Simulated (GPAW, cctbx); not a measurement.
# Bonding in (ZnTe)1(CdSe)1 as X-rays see it

Aim: compute the bonding part of the density of (ZnTe)1(CdSe)1, find which reflections carry it, and see how it biases an ordinary refinement.

The cell is a (ZnTe)1(CdSe)1 superlattice along [001] of the zinc-blende type, started at the mean lattice constant and relaxed freely, with no substrate. All numbers below are calculated.

## 1. Relax the structure

The density hangs on the geometry, so cell and atoms are relaxed first, with the symmetry held. The cutoff is set higher than for the density because stress converges slowly with plane waves.

Settings: GPAW 26.7.0, PBE, 570 eV, 5×5×4 k-points (along the axes of the calculation cell), Fermi–Dirac width 0.1 eV, BFGS to 0.03 eV/Å.

```text
cell
1.0
     4.384062043    0.000000000    0.000000000
     0.000000000    4.384062043    0.000000000
     0.000000000    0.000000000    6.200000000
Zn Te Cd Se
1 1 1 1
Direct
0.000000000 0.000000000 0.000000000
0.500000000 0.000000000 0.250000000
0.500000000 0.500000000 0.500000000
0.000000000 0.500000000 0.750000000
```

```console
$ OMP_NUM_THREADS=1 mpirun -n 4 gpaw python run.py > gpaw.log
```

```text
BFGS:    0      -10.773079        1.215581
BFGS:    1      -10.819030        1.031651
BFGS:    2      -10.970290        0.261308
BFGS:    3      -10.974837        0.250852
...
BFGS:   11      -10.985415        0.030523
BFGS:   12      -10.985461        0.031439
BFGS:   13      -10.985508        0.027562
cell  4.3767 4.3452 6.1731  90.00 90.00 90.00
volume 117.396 A^3, largest force 0.009 eV/A, largest stress 0.15 GPa
```

After 13 steps the volume has changed by -1.5 % and the energy by -0.212 eV; the largest stress left is 0.15 GPa. It took 2.5 min on 4 cores of Arm Neoverse V1 (shared host), peak memory 1.2 GiB.

Relaxed structure: Pmm2 (no. 25), a = 4.3452 Å, b = 4.3767 Å, c = 6.1731 Å, α = 90.00°, β = 90.00°, γ = 90.00°.

| atom | mult. | x | y | z |
| --- | --- | --- | --- | --- |
| Te1 | 1 | 0 | 1/2 | 0.7723 |
| Cd1 | 1 | 1/2 | 1/2 | 0.4819 |
| Se1 | 1 | 1/2 | 0 | 0.2300 |
| Zn1 | 1 | 0 | 0 | 0.0159 |

## 2. Density and charge transfer

X-rays see the whole electron density, so the PAW density is rebuilt with its core regions. Subtracting spherical free atoms from the same code cancels the cores and leaves the deformation density Δρ, the part due to bonding.

Settings: PBE, 450 eV, 6×6×4 k-points (along the axes of the calculation cell), Fermi–Dirac width 0.1 eV; primitive cell of 4 atoms.

```console
$ OMP_NUM_THREADS=1 mpirun -n 4 gpaw python run.py > gpaw.log
```

```text
|iter:   1|       0s |  -11.436179 | +0.03 |       |
|iter:   2|       1s |  -11.330090 | -1.87 | -1.23 |
|iter:   3|       3s |  -10.940894 | -1.39 | -1.28 |
...
|iter:   8|      10s |  -10.938520c| -5.94 | -3.62 |
|iter:   9|      11s |  -10.938520c| -7.00 | -4.41c|
|iter:  10|      12s |  -10.938521c| -7.51c| -4.91c|
```

```text
grid (48, 48, 64)  electrons 164.000  moved by bonding 0.808 e
deformation density beyond 0.5 A of the nuclei: max 0.096, min -0.071 e/A^3
atom        x       y       z   Voronoi charge  moment
Te1    0.0000  0.5000  0.7723     -0.189       0.00
Cd2    0.5000  0.5000  0.4819      0.266       0.00
Se3    0.5000  0.0000  0.2300     -0.278       0.00
Zn4    0.0000  0.0000  0.0159      0.201       0.00
mean inner potential of superposed free atoms 13.440 V
total magnetic moment 0.000 muB
```

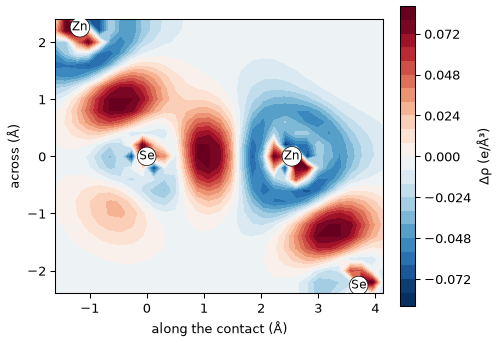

Deformation density in a plane through the shortest contact of the Se atom at the origin; red gains electrons, blue loses them.

Se gains most (-0.28 e) and Cd loses most (+0.27 e); Se is the most electronegative element, but the order of the others doesn't follow electronegativity. Such charges fall far short of formal ones, since overlapping free atoms already put density on their neighbours. Along the shortest contact from the Se atom at the map's origin, Se–Zn at 2.54 Å, Δρ is +0.08 e/Å³ at the midpoint and highest, +0.10, 1.08 Å from Se (points within 0.5 Å of a nucleus left out): a modest build-up. At the midpoints of other shortest contacts it is +0.08 (Te–Zn, 2.65 Å), +0.06 (Cd–Se, 2.68 Å) and +0.07 (Te–Cd, 2.82 Å) e/Å³. Point values carry grid noise of about 0.01 e/Å³. The run needed 10 iterations, 19 s.

## 3. From the density to structure factors

The Fourier components of Δρ, added to those of the free atoms, give the static X-ray structure factors; the Mott–Bethe relation turns them into the Fourier components V of the potential that fast electrons feel.

```text
static structure factors of the conventional cell: F in electrons, V (Mott-Bethe) in volts
   h  k  l      d  |F| table  |F| free   |F| DFT   change   |V| free  |V| DFT  change %
   0  0  1  6.1731    10.743    10.768    10.760   -0.008     0.760    0.752     -1.0
   0  1  0  4.3767    32.999    33.042    32.991   -0.051     2.212    2.250      1.7
   1  0  0  4.3452     0.158     0.149     0.206    0.057     0.110    0.152     38.3
   0  1  1  3.5704    97.844    97.879    98.010    0.131     6.725    6.654     -1.1
   1  0  1  3.5532   104.552   104.592   104.710    0.118     7.142    7.079     -0.9
   0  0  2  3.0865    10.434    10.475    10.607    0.132     0.911    0.832     -8.7
   1  1  0  3.0836     5.792     5.871     6.181    0.310     0.790    0.675    -14.6
   1  1  1  2.7586    32.774    32.792    32.753   -0.039     1.946    1.958      0.6
   0  1  2  2.5224    31.884    31.873    31.787   -0.086     1.919    1.940      1.1
   1  0  2  2.5163    28.448    28.491    28.434   -0.057     1.591    1.604      0.8
   0  2  0  2.1883   126.231   126.095   125.928   -0.167     7.087    7.118      0.4
   1  1  2  2.1815   122.315   122.179   122.029   -0.150     6.856    6.884      0.4
   2  0  0  2.1726   125.916   125.776   125.617   -0.159     7.044    7.074      0.4
   0  2  1  2.0626     8.774     8.842     8.922    0.080     0.402    0.389     -3.2
```

The largest X-ray change is +0.31 e on 110, 5.3 % of |F|. For electrons V goes as (Z − F)/g², and among components above 0.1 V the largest relative change is this: |V| of 100 moves by +38.3 % (0.11 to 0.15 V) against +38.3 % in |F|. The last three rows still change by up to 0.16 e; the table stops while the angles are still low. The tabulated Hartree–Fock atoms differ from the free DFT atoms by up to 0.14 e, so the choice of reference atom matters too.

## 4. How cheap can the run be?

Cheaper settings are set against the first, tightest run to find what the result needs. Some rows differ from it in more than one setting, so each label gives them all, and single effects show between rows that share the rest.

| run | ΔF 110 (e) | ΔF 020 (e) | ΔF 112 (e) | q(Se) (e) | moved (e) | time |
| --- | --- | --- | --- | --- | --- | --- |
| 450 eV 6×6×4 | +0.310 | -0.167 | -0.150 | -0.278 | 0.808 | 19 s |
| 250 eV 6×5×4 | +0.318 | -0.181 | -0.160 | -0.277 | 0.843 | 7.8 s |
| 350 eV 6×5×4 | +0.313 | -0.174 | -0.154 | -0.276 | 0.814 | 10 s |

Within 0.01 e of the base on all three: 350 eV 6×5×4. The largest error, 0.014 e, comes with 250 eV 6×5×4. Times are from shared hosts.

## 5. Refining ordinary atoms against data with bonding

Routine crystallography fits spherical atoms. To see the bias, intensities are simulated from tabulated atoms plus the DFT change ΔF, so that bonding alone can misfit (3924 reflections of the full sphere, merged to the counts below, to 0.5 Å, 1.5 % proportional noise plus counting noise, assumed isotropic U as listed, Δρ smeared by the mean U) and refined with cctbx over different ranges.

```
                    range  data      R1  GooF  U Te1 (true 0.0062)  U Cd1 (true 0.0064)  U Se1 (true 0.0073)  U Zn1 (true 0.0077)  largest shift (Å)  Δρ max, min (e/Å³)
                 all data  1156  0.0065  0.94               0.0062               0.0064               0.0073               0.0077             0.0001         0.41, -0.35
 low resolution, d > 0.84   273  0.0055  0.97               0.0062               0.0063               0.0073               0.0077             0.0010         0.18, -0.18
     high order, d < 0.75   790  0.0073  0.94               0.0062               0.0064               0.0073               0.0077             0.0002         0.22, -0.26
occupancies free, d > 0.7   454  0.0056  0.96               0.0062               0.0064               0.0073               0.0077             0.0006         0.23, -0.22
```

With all data GooF is 0.94, so at this noise the bonding hardly shows; the top residual peak lies 2.42 Å from Se and 2.43 Å from Zn. No U is off by more than 3 s.u. at low resolution. With Te1 held at 1 and the scale free, the other occupancies refine to Cd1 1.000(0.003), Se1 1.000(0.004) and Zn1 0.999(0.002), within three s.u. of full.

## 6. Answer

Bonding moves 0.81 e in the primitive cell of (ZnTe)1(CdSe)1 and changes the structure factors of the conventional cell in the table above by at most 0.31 e (110, 5.3 %). The shortest bond, Se–Zn, has Δρ = +0.08 e/Å³ at its midpoint. Within 0.01 e of the base on all three: 350 eV 6×5×4. The largest error, 0.014 e, comes with 250 eV 6×5×4. With all data GooF is 0.94, so at this noise the bonding hardly shows. Limits: static density, frozen cores, no spin–orbit coupling.

[Outputs are excerpts: Python notices, other lines and further rows are left out; steps that failed or that the build refused (PBEsol, TPSS) are not shown.]

[Logs are printed without paths, hosts, clocks, repeated set-up lines and the standing remarks that a program may print on its own settings, such as how far it seeks lower states.]
